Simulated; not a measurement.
```sh
dft run in.yaml --threads 2 --pin off --events-out ev --progress --plain --max-ram 4352MiB
```

```yaml
crystal:
  periodic: [false, false, false]
  atoms:
    - {symbol: O, position_ang: [-0.988475, -1.344379, 1.126544]}
    - {symbol: Si, position_ang: [-0.471762, -0.782358, -0.157350]}
    - {symbol: O, position_ang: [0.440200, 0.724956, 0.121821]}
    - {symbol: H, position_ang: [-0.389371, -0.946104, -1.613407]}
    - {symbol: H, position_ang: [0.886950, 1.305841, -0.519590]}
    - {symbol: H, position_ang: [0.522448, 1.042053, 1.041982]}
basis:
  gaussian: {orbitals: def2-TZVPP}
total_charge: 1
hamiltonian: {xc: r2scan, dispersion: d4}
```

What structure does this define?

The species is H3O2Si(+). Its SMILES string is `O=[SiH][OH2+]`. It has no ring. Among its groups: Si–H bond, Si–O bond. The point group is Cs. All atoms lie on one plane. Coordination: 1 Si trigonal planar; 1 O trigonal planar.

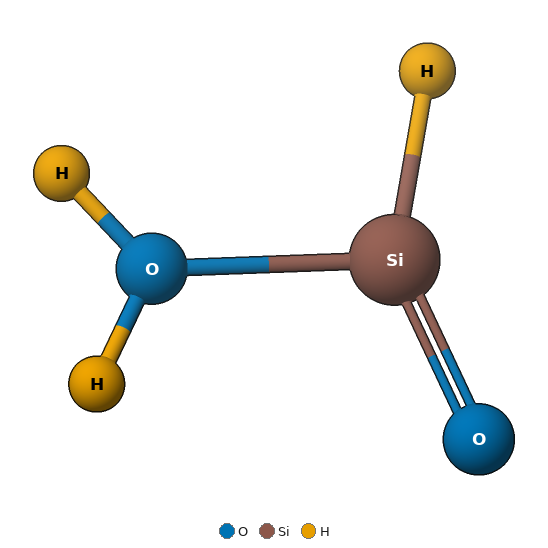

The r2SCAN-D4/def2-TZVPP run behind this (6 atoms in its input) needed 1.7 s of wall time on 2 threads of Arm Neoverse V2. The host was shared with other jobs. The program was a development build.
